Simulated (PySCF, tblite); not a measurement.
# FeH₂S₂ (quintet): changes of charge

What do calculations give for the changes of charge of FeH₂S₂ (quintet) (`[SH][Fe][SH]`)?

Programs: tblite 0.8.0 and PySCF 2.14.0, with routines of our own; each step states its level. All values are computed. Atoms count from 0.

### Step 1. The system as given

5 atoms, charge 0, multiplicity 5; geometry from: start built from the parent or by distance geometry.

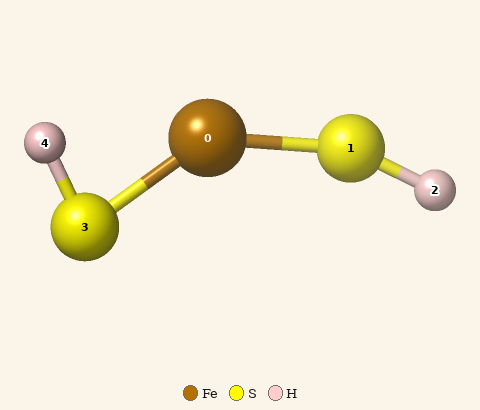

The starting geometry (iron orange, sulfur yellow, hydrogen pink); sticks join atoms by distance alone.

### Step 2. Relaxing the molecule with GFN2-xTB

The job: settings as JSON, then the geometry in Å.

```
{"job": {"kind": "relax", "xc": "GFN2-xTB", "basis": "xTB"}, "charge": 0, "multiplicity": 5}
Fe    -0.497700     0.059900    -0.103800
S      0.281800     0.227500     1.810800
H      1.226500     0.234200     2.780900
S      0.170200    -0.204700    -2.171900
H     -1.163600    -0.311200    -2.350400
```

Command:

```console
$ OMP_NUM_THREADS=1 python redox_run.py task.json out
```

One launch serves the whole session: the jobs run in the order shown.

Standard output:

```text
step      E/eV     max force
  0    -287.90639    1.059
  1    -287.92360    0.339
  2    -287.92551    0.041
  3    -287.92555    0.027
  4    -287.92561    0.033
  5    -287.92570    0.050
  6    -287.92581    0.053
  7    -287.92591    0.036
  8    -287.92598    0.028
  9    -287.92603    0.030
 10    -287.92608    0.022
 11    -287.92611    0.019
 12    -287.92612    0.015
 13    -287.92613    0.010
```

Step by step:

```
step  energy from step 0 (eV)  largest force (eV/Å)
   0                   0.0000                1.0592
   1                  -0.0172                0.3388
   2                  -0.0191                0.0414
   3                  -0.0192                0.0266
   4                  -0.0192                0.0330
   5                  -0.0193                0.0498
   6                  -0.0194                0.0530
   7                  -0.0195                0.0358
   8                  -0.0196                0.0279
   9                  -0.0196                0.0299
  10                  -0.0197                0.0216
  11                  -0.0197                0.0194
  12                  -0.0197                0.0148
  13                  -0.0197                0.0100
```

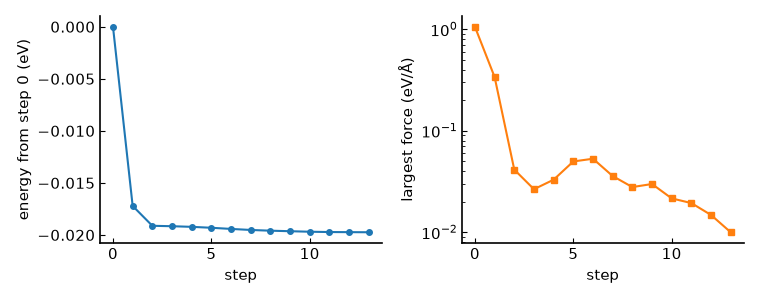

Energy and largest force along the relaxation.

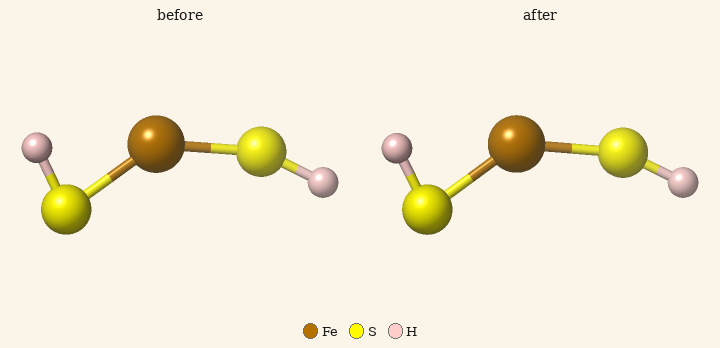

The geometry before (left) and after (right).

Close pairs (by a distance rule), those that changed most:

```csv
bond,before (Å),after (Å),change (Å)
S1–H2,1.354,1.316,-0.038
Fe0–S1,2.074,2.100,+0.026
Fe0–S3,2.189,2.183,-0.006
S3–H4,1.350,1.351,+0.001
```

The next job starts from the end point, and lists it.

### Step 3. Vibrational analysis with GFN2-xTB

The job: settings as JSON, then the geometry in Å.

```
{"job": {"kind": "ir", "xc": "GFN2-xTB", "basis": "xTB"}, "charge": 0, "multiplicity": 5}
Fe    -0.507513     0.067825    -0.105765
S      0.300272     0.207390     1.827505
H      1.217822     0.247992     2.770567
S      0.169544    -0.210210    -2.162868
H     -1.162881    -0.307292    -2.363799
```

Standard output:

```text
mode    cm-1     km/mol
  1      52.8      8.29
  2      86.3     21.00
  3     212.7     56.59
  4     289.0     17.66
  5     297.7     42.01
  6     346.8     24.61
  7     413.0     33.08
  8    2244.0    162.32
  9    2518.0     54.40
ZPE 38.641  H(298)-E 58.141  G(298)-E -45.587 kJ/mol  S 347.91 J/(mol K)
```

Hardware: 1 thread of AMD EPYC 9R45, shared host.

Which atoms move in the most intense modes:

```
cm⁻¹  km/mol                                atoms
  86    21.0                              H4 91 %
 213    56.6                     H2 76 %, S1 17 %
 289    17.7  S3 47 %, H4 23 %, Fe0 16 %, S1 11 %
 298    42.0                              H2 88 %
 347    24.6                     H4 69 %, S3 19 %
 413    33.1                    S1 45 %, Fe0 42 %
2244   162.3                              H4 97 %
2518    54.4                              H2 97 %
```

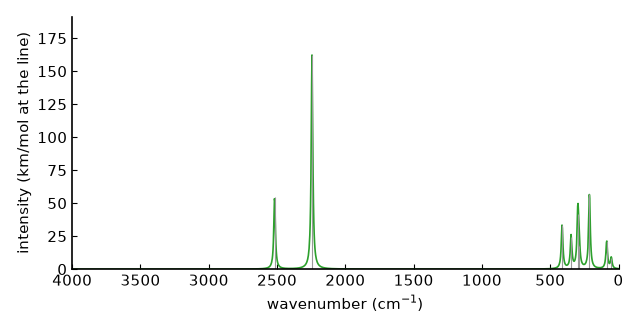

The infrared spectrum from these modes, unscaled. Lines are broadened to a width of 14 cm⁻¹ (Lorentzian).

### Step 4. Geometry optimisation at BP86-D3(BJ)/ma-def2-SVP

The job: settings as JSON, then the geometry in Å.

```
{"job": {"xc": "BP86", "basis": "ma-def2-SVP", "d3": "d3bj", "grid": 1, "kind": "geom"}, "charge": 0, "multiplicity": 5}
Fe    -0.507513     0.067825    -0.105765
S      0.300272     0.207390     1.827505
H      1.217822     0.247992     2.770567
S      0.169544    -0.210210    -2.162868
H     -1.162881    -0.307292    -2.363799
```

Standard output:

```text
step   0  E = -2061.19759849  max force = 0.025877
step   1  E = -2061.20589158  max force = 0.013047
step   2  E = -2061.20986889  max force = 0.014500
step   3  E = -2061.22293022  max force = 0.013023
step   4  E = -2061.22323132  max force = 0.011846
step   5  E = -2061.22607528  max force = 0.006783
step   6  E = -2061.22659785  max force = 0.005122
step   7  E = -2061.22773569  max force = 0.002569
step   8  E = -2061.22776988  max force = 0.000707
step   9  E = -2061.22776803  max force = 0.000425
optimisation converged
```

Wall time 82 s (1 thread of AMD EPYC 9R45, shared host).

Along the way:

```
step  energy from step 0 (eV)  largest force component (eV/Å)
   0                   0.0000                          1.3306
   1                  -0.2257                          0.6709
   2                  -0.3339                          0.7456
   3                  -0.6893                          0.6697
   4                  -0.6975                          0.6091
   5                  -0.7749                          0.3488
   6                  -0.7891                          0.2634
   7                  -0.8201                          0.1321
   8                  -0.8210                          0.0364
   9                  -0.8210                          0.0219
```

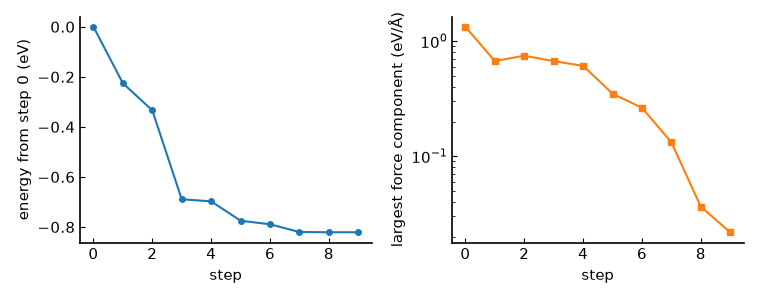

Energy and largest force along the relaxation.

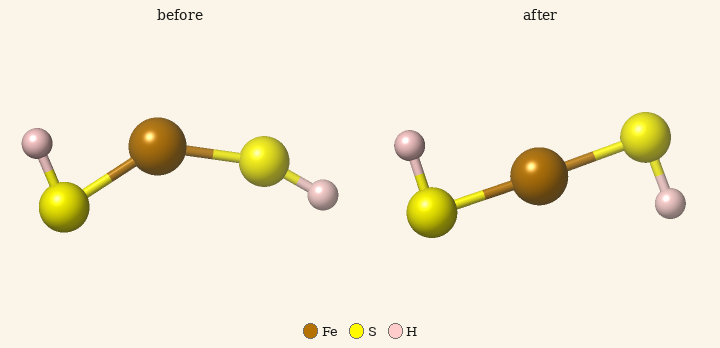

Before and after, at one scale.

Distances of close pairs at the start and the end, largest changes first:

```csv
bond,before (Å),after (Å),change (Å)
Fe0–S1,2.100,2.211,+0.112
S1–H2,1.316,1.372,+0.056
Fe0–S3,2.183,2.212,+0.029
S3–H4,1.351,1.373,+0.022
```

The end geometry stands in the next job.

```
                         at the end point                value
  point group (found at 0.08 Å tolerance)                  C2h
rotational constants (GHz, main isotopes)  136.6, 1.565, 1.548
                        dipole moment (D)                 0.08
                                     ⟨S²⟩                6.012
```

### Step 5. Single point (FeH₂S₂ (quintet)): PBE0-D3(BJ)/ma-def2-SVP

Geometry: BP86-D3(BJ)/ma-def2-SVP.

The job: settings as JSON, then the geometry in Å.

```
{"job": {"kind": "sp", "xc": "PBE0", "basis": "ma-def2-SVP", "d3": "d3bj", "grid": 2}, "charge": 0, "multiplicity": 5}
Fe     0.026235    -0.003413    -0.014855
S     -0.180306     0.199921     2.177546
H      1.184033     0.219675     2.321612
S      0.178409    -0.198740    -2.213300
H     -1.191149    -0.211774    -2.305348
```

Standard output:

```text
coarse grid: 25032 points
cycle   1  E = -2045.8817419324  dE =  1.344e+01  |g| = 3.206e+00  |ddm| = 3.544e+01
cycle   2  E = -2022.4668567500  dE =  2.341e+01  |g| = 4.708e+00  |ddm| = 3.506e+01
cycle   3  E = -2053.2935204527  dE = -3.083e+01  |g| = 3.594e+00  |ddm| = 1.297e+01
cycle   4  E = -2054.8465403268  dE = -1.553e+00  |g| = 3.266e+00  |ddm| = 1.034e+00
cycle   5  E = -2053.9099303992  dE =  9.366e-01  |g| = 3.500e+00  |ddm| = 7.483e-01
cycle   6  E = -2053.8610253980  dE =  4.891e-02  |g| = 3.510e+00  |ddm| = 1.356e-01
cycle   7  E = -2053.8855457253  dE = -2.452e-02  |g| = 3.507e+00  |ddm| = 6.682e-02
cycle   8  E = -2053.8638040243  dE =  2.174e-02  |g| = 3.510e+00  |ddm| = 4.829e-02
cycle   9  E = -2054.3049541978  dE = -4.412e-01  |g| = 3.436e+00  |ddm| = 4.760e-01
cycle  10  E = -2040.7269451348  dE =  1.358e+01  |g| = 3.885e+00  |ddm| = 5.830e+01
cycle  11  E = -2055.2670341614  dE = -1.454e+01  |g| = 3.209e+00  |ddm| = 5.814e+01
...
cycle  51  E = -2060.4508590915  dE = -9.939e-07  |g| = 3.666e-04  |ddm| = 1.987e-03
cycle  52  E = -2060.4508606362  dE = -1.545e-06  |g| = 3.365e-04  |ddm| = 5.305e-03
cycle  53  E = -2060.4508624225  dE = -1.786e-06  |g| = 3.802e-04  |ddm| = 5.044e-03
cycle  54  E = -2060.4508658404  dE = -3.418e-06  |g| = 4.888e-04  |ddm| = 8.821e-03
cycle  55  E = -2060.4508707186  dE = -4.878e-06  |g| = 3.402e-04  |ddm| = 1.905e-02
cycle  56  E = -2060.4508732204  dE = -2.502e-06  |g| = 1.031e-04  |ddm| = 1.569e-02
cycle  57  E = -2060.4508735410  dE = -3.207e-07  |g| = 6.285e-05  |ddm| = 5.641e-03
cycle  58  E = -2060.4508735960  dE = -5.494e-08  |g| = 4.199e-05  |ddm| = 2.214e-03
cycle  59  E = -2060.4508736080  dE = -1.203e-08  |g| = 2.527e-05  |ddm| = 9.706e-04
cycle  60  E = -2060.4508736107  dE = -2.666e-09  |g| = 2.132e-05  |ddm| = 1.173e-04
converged SCF energy = -2060.4508736107
```

Wall time 37 s (1 thread of AMD EPYC 9R45, shared host).

### Step 6. Single point (FeH₂S₂− (quartet)): PBE0-D3(BJ)/ma-def2-SVP

Geometry: BP86-D3(BJ)/ma-def2-SVP, that of another charge or spin state.

The job: settings as JSON, then the geometry in Å.

```
{"job": {"kind": "sp", "xc": "PBE0", "basis": "ma-def2-SVP", "d3": "d3bj", "grid": 2}, "charge": -1, "multiplicity": 4}
Fe     0.026235    -0.003413    -0.014855
S     -0.180306     0.199921     2.177546
H      1.184033     0.219675     2.321612
S      0.178409    -0.198740    -2.213300
H     -1.191149    -0.211774    -2.305348
```

Standard output:

```text
final grid: 47496 points
cycle   1  E = -2060.5118515299  dE =  1.981e-08  |g| = 3.915e-04  |ddm| = 1.200e-03
cycle   2  E = -2060.5118511536  dE =  3.763e-07  |g| = 1.061e-03  |ddm| = 1.970e-03
cycle   3  E = -2060.5118516154  dE = -4.618e-07  |g| = 5.115e-05  |ddm| = 1.481e-03
cycle   4  E = -2060.5118516399  dE = -2.448e-08  |g| = 4.619e-05  |ddm| = 4.479e-04
cycle   5  E = -2060.5118516674  dE = -2.752e-08  |g| = 3.373e-05  |ddm| = 6.487e-04
cycle   6  E = -2060.5118516825  dE = -1.511e-08  |g| = 2.891e-05  |ddm| = 4.325e-04
cycle   7  E = -2060.5118517003  dE = -1.777e-08  |g| = 2.345e-05  |ddm| = 5.968e-04
cycle   8  E = -2060.5118517213  dE = -2.103e-08  |g| = 1.769e-05  |ddm| = 9.798e-04
cycle   9  E = -2060.5118517299  dE = -8.560e-09  |g| = 1.123e-05  |ddm| = 6.533e-04
converged SCF energy = -2060.5118517299
```

It took 56 s on 1 thread of AMD EPYC 9R45, shared host; peak memory 0.55 GiB.

### Step 7. Geometry optimisation with GFN2-xTB

This step treats FeH₂S₂− (quartet).

The job: settings as JSON, then the geometry in Å.

```
{"job": {"kind": "relax", "xc": "GFN2-xTB", "basis": "xTB"}, "charge": -1, "multiplicity": 4}
Fe     0.042500    -0.009500    -0.020100
S     -0.191000     0.208600     2.154500
H      1.201500     0.212100     2.324800
S      0.175900    -0.184100    -2.233900
H     -1.194400    -0.215600    -2.294000
```

Standard output:

```text
step      E/eV     max force
  0    -294.23719    0.800
  1    -294.25829    0.612
  2    -294.29013    0.644
  3    -294.29935    0.506
  4    -294.33601    0.289
  5    -294.33910    0.241
  6    -294.34638    0.248
  7    -294.35355    0.321
  8    -294.37663    0.415
  9    -294.40643    0.526
 10    -294.43003    0.609
 11    -294.45629    0.417
 12    -294.47814    0.310
 13    -294.48496    0.246
 14    -294.48849    0.200
 15    -294.49384    0.107
 16    -294.49466    0.024
 17    -294.49472    0.022
 18    -294.49473    0.020
 19    -294.49476    0.013
 20    -294.49477    0.017
 21    -294.49479    0.019
 22    -294.49481    0.013
 23    -294.49482    0.007
```

Relaxation path:

```
step  energy from step 0 (eV)  largest force (eV/Å)
   0                   0.0000                0.7997
   1                  -0.0211                0.6117
   2                  -0.0529                0.6439
   3                  -0.0622                0.5056
   4                  -0.0988                0.2891
   5                  -0.1019                0.2415
   6                  -0.1092                0.2477
   7                  -0.1164                0.3213
   8                  -0.1394                0.4152
   9                  -0.1692                0.5261
  10                  -0.1928                0.6091
  11                  -0.2191                0.4169
  12                  -0.2409                0.3099
  13                  -0.2478                0.2463
  14                  -0.2513                0.2001
  15                  -0.2566                0.1067
  16                  -0.2575                0.0240
  17                  -0.2575                0.0222
  18                  -0.2575                0.0200
  19                  -0.2576                0.0134
  20                  -0.2576                0.0171
  21                  -0.2576                0.0188
  22                  -0.2576                0.0135
  23                  -0.2576                0.0073
```

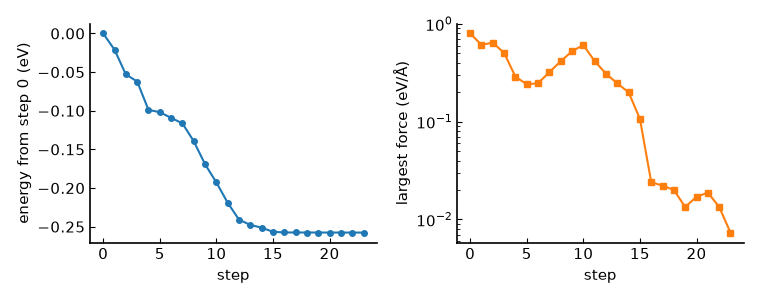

Energy and largest force along the relaxation.

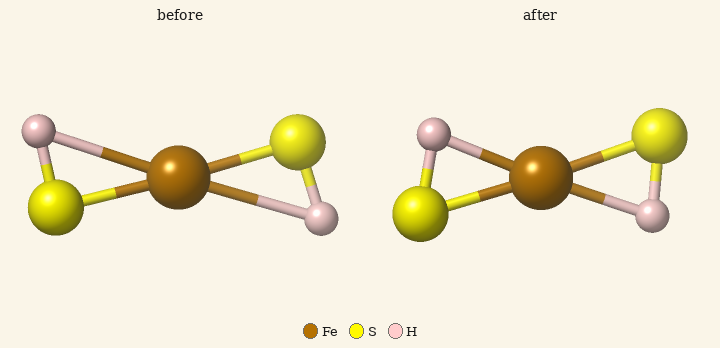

Before and after, at one scale.

Distances of close pairs at the start and the end, largest changes first:

```csv
bond,before (Å),after (Å),change (Å)
Fe0–H4,2.597,2.040,-0.557
Fe0–H2,2.625,2.076,-0.550
S3–H4,1.372,1.409,+0.037
Fe0–S1,2.198,2.221,+0.023
Fe0–S3,2.225,2.216,-0.009
S1–H2,1.403,1.401,-0.002
```

The final coordinates are the input of the step that follows.

### Step 8. Vibrational analysis with GFN2-xTB

The job: settings as JSON, then the geometry in Å.

```
{"job": {"kind": "ir", "xc": "GFN2-xTB", "basis": "xTB"}, "charge": -1, "multiplicity": 4}
Fe     0.045232    -0.020429    -0.028155
S     -0.303650     0.215634     2.152486
H      1.046074     0.159924     1.781158
S      0.286381    -0.174945    -2.225354
H     -1.039571    -0.168810    -1.748851
```

Standard output:

```text
mode    cm-1     km/mol
  1       9.8     21.65
  2      29.2     23.86
  3      72.8     29.59
  4     204.6      0.09
  5     246.5     43.40
  6     504.1    253.07
  7     592.2      2.94
  8    1674.7    597.95
  9    1762.7    138.64
ZPE 30.485  H(298)-E 50.964  G(298)-E -55.002 kJ/mol  S 355.41 J/(mol K)
```

Which atoms move in the most intense modes:

```
cm⁻¹  km/mol                       atoms
  10    21.6  Fe0 51 %, S3 24 %, S1 21 %
  29    23.9  Fe0 51 %, S3 22 %, S1 22 %
  73    29.6            H2 50 %, H4 48 %
 246    43.4  Fe0 51 %, S1 22 %, S3 16 %
 504   253.1            H2 49 %, H4 36 %
 592     2.9            H4 53 %, H2 41 %
1675   598.0            H4 86 %, H2 11 %
1763   138.6            H2 86 %, H4 11 %
```

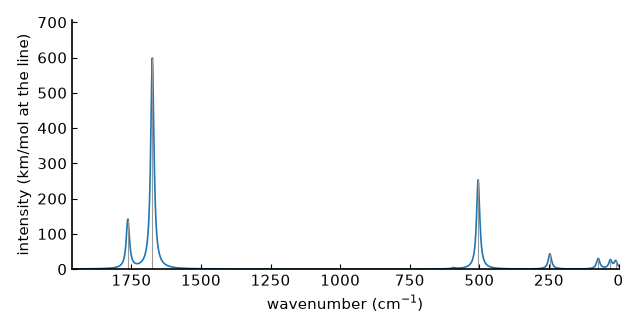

The infrared spectrum from these modes, unscaled. Lines are broadened to a width of 14 cm⁻¹ (Lorentzian).

### Step 9. Optimising the geometry at BP86-D3(BJ)/ma-def2-SVP

This step treats FeH2S2− (quartet).

The job: settings as JSON, then the geometry in Å.

```
{"job": {"xc": "BP86", "basis": "ma-def2-SVP", "d3": "d3bj", "grid": 1, "kind": "geom"}, "charge": -1, "multiplicity": 4}
Fe     0.026235    -0.003413    -0.014855
S     -0.180306     0.199921     2.177546
H      1.184033     0.219675     2.321612
S      0.178409    -0.198740    -2.213300
H     -1.191149    -0.211774    -2.305348
```

Standard output:

```text
step   0  E = -2061.29848009  max force = 0.006123
step   1  E = -2061.29797347  max force = 0.013650
step   2  E = -2061.29879684  max force = 0.003524
step   3  E = -2061.29897276  max force = 0.002184
step   4  E = -2061.29892064  max force = 0.004582
step   5  E = -2061.29903744  max force = 0.001342
step   6  E = -2061.29910907  max force = 0.001167
step   7  E = -2061.29919207  max force = 0.001688
step   8  E = -2061.29928830  max force = 0.001466
step   9  E = -2061.29940096  max force = 0.000921
step  10  E = -2061.29951283  max force = 0.000727
step  11  E = -2061.29955262  max force = 0.000981
step  12  E = -2061.29955963  max force = 0.000591
step  13  E = -2061.29956911  max force = 0.000739
step  14  E = -2061.29958079  max force = 0.000855
step  15  E = -2061.29968734  max force = 0.005408
step  16  E = -2061.29964783  max force = 0.000837
step  17  E = -2061.29975336  max force = 0.001180
step  18  E = -2061.29978418  max force = 0.000867
step  19  E = -2061.29972675  max force = 0.005341
step  20  E = -2061.29993877  max force = 0.001417
step  21  E = -2061.29997142  max force = 0.000956
step  22  E = -2061.29999194  max force = 0.000478
step  23  E = -2061.30000052  max force = 0.000213
optimisation converged
```

It took 2 min on 1 thread of AMD EPYC 9R45, shared host.

Along the way: (the energy doesn't fall at every step)

```
step  energy from step 0 (eV)  largest force component (eV/Å)
   0                   0.0000                          0.3149
   1                   0.0138                          0.7019
   2                  -0.0086                          0.1812
   3                  -0.0134                          0.1123
   4                  -0.0120                          0.2356
   5                  -0.0152                          0.0690
   6                  -0.0171                          0.0600
   7                  -0.0194                          0.0868
   8                  -0.0220                          0.0754
   9                  -0.0251                          0.0474
  10                  -0.0281                          0.0374
  11                  -0.0292                          0.0504
  12                  -0.0294                          0.0304
  13                  -0.0296                          0.0380
  14                  -0.0300                          0.0440
  15                  -0.0329                          0.2781
  16                  -0.0318                          0.0430
  17                  -0.0346                          0.0607
  18                  -0.0355                          0.0446
  19                  -0.0339                          0.2746
  20                  -0.0397                          0.0729
  21                  -0.0406                          0.0492
  22                  -0.0411                          0.0246
  23                  -0.0414                          0.0110
```

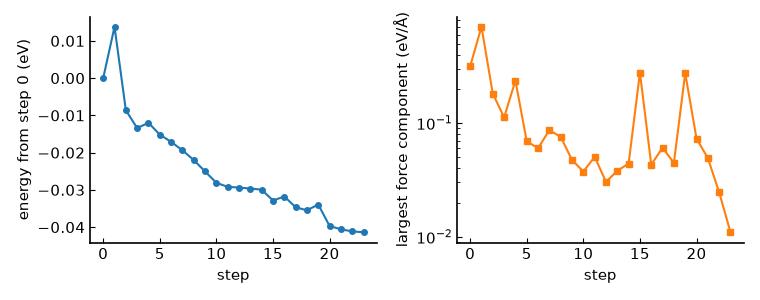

Energy and largest force along the relaxation.

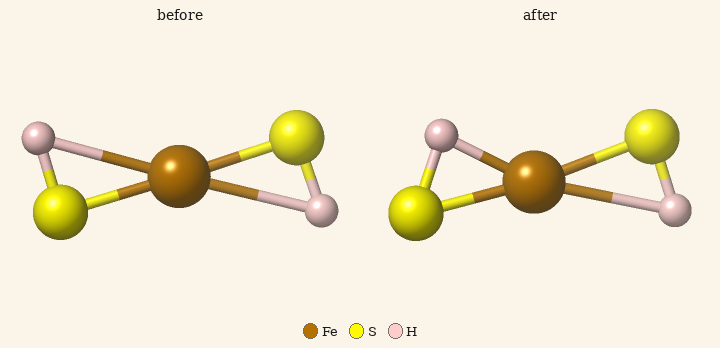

Before and after, at one scale.

Close pairs (by a distance rule), those that changed most:

| bond | before (Å) | after (Å) | change (Å) |
| --- | --- | --- | --- |
| Fe0–H4 | 2.602 | 1.855 | -0.747 |
| S3–H4 | 1.373 | 1.457 | +0.084 |
| Fe0–S1 | 2.211 | 2.263 | +0.052 |
| Fe0–H2 | 2.617 | 2.572 | -0.045 |
| Fe0–S3 | 2.212 | 2.187 | -0.025 |
| S1–H2 | 1.372 | 1.374 | +0.002 |

The final coordinates are the input of the step that follows.

```csv
at the end point,value
point group (found at 0.08 Å tolerance),Cs
"rotational constants (GHz, main isotopes)","138.3, 1.566, 1.549"
⟨S²⟩,3.799
```

### Step 10. Single point (FeH₂S₂ (quintet)): PBE0-D3(BJ)/ma-def2-SVP

Geometry: BP86-D3(BJ)/ma-def2-SVP, that of another charge or spin state.

The job: settings as JSON, then the geometry in Å.

```
{"job": {"kind": "sp", "xc": "PBE0", "basis": "ma-def2-SVP", "d3": "d3bj", "grid": 2}, "charge": 0, "multiplicity": 5}
Fe     0.076705    -0.016401    -0.199741
S     -0.243133     0.245194     2.025504
H      1.127010     0.256723     2.132604
S      0.149846    -0.274504    -2.370610
H     -1.098680    -0.205220    -1.622623
```

Standard output:

```text
coarse grid: 25032 points
cycle   1  E = -2045.8599425532  dE =  1.345e+01  |g| = 3.266e+00  |ddm| = 9.851e+01
cycle   2  E = -2023.5351461390  dE =  2.232e+01  |g| = 4.832e+00  |ddm| = 9.481e+01
cycle   3  E = -2053.0139964097  dE = -2.948e+01  |g| = 3.652e+00  |ddm| = 1.439e+01
cycle   4  E = -2054.6976676194  dE = -1.684e+00  |g| = 3.326e+00  |ddm| = 1.276e+00
cycle   5  E = -2054.1038640471  dE =  5.938e-01  |g| = 3.476e+00  |ddm| = 9.596e-01
cycle   6  E = -2054.1336780324  dE = -2.981e-02  |g| = 3.482e+00  |ddm| = 7.908e-01
cycle   7  E = -2054.0368178955  dE =  9.686e-02  |g| = 3.501e+00  |ddm| = 9.459e-02
cycle   8  E = -2054.0121380195  dE =  2.468e-02  |g| = 3.506e+00  |ddm| = 1.440e-01
cycle   9  E = -2054.0118587049  dE =  2.793e-04  |g| = 3.506e+00  |ddm| = 1.242e-02
cycle  10  E = -2016.1568070478  dE =  3.786e+01  |g| = 8.671e+00  |ddm| = 3.519e+01
cycle  11  E = -2044.1021290746  dE = -2.795e+01  |g| = 3.283e+00  |ddm| = 2.839e+01
...
cycle  63  E = -2060.4363240620  dE = -6.180e-05  |g| = 1.135e-03  |ddm| = 4.160e-02
cycle  64  E = -2060.4363468876  dE = -2.283e-05  |g| = 1.088e-03  |ddm| = 3.958e-02
cycle  65  E = -2060.4363491106  dE = -2.223e-06  |g| = 4.601e-04  |ddm| = 4.316e-03
cycle  66  E = -2060.4363503207  dE = -1.210e-06  |g| = 3.766e-04  |ddm| = 3.879e-03
cycle  67  E = -2060.4363513444  dE = -1.024e-06  |g| = 3.385e-04  |ddm| = 2.414e-03
cycle  68  E = -2060.4363531675  dE = -1.823e-06  |g| = 3.107e-04  |ddm| = 4.900e-03
cycle  69  E = -2060.4363563751  dE = -3.208e-06  |g| = 1.729e-04  |ddm| = 1.216e-02
cycle  70  E = -2060.4363572336  dE = -8.585e-07  |g| = 7.729e-05  |ddm| = 7.747e-03
cycle  71  E = -2060.4363573088  dE = -7.524e-08  |g| = 3.691e-05  |ddm| = 2.297e-03
cycle  72  E = -2060.4363573182  dE = -9.349e-09  |g| = 1.866e-05  |ddm| = 7.793e-04
converged SCF energy = -2060.4363573182
```

Wall time 37 s (1 thread of AMD EPYC 9R45, shared host).

[end of part 1 of 2]
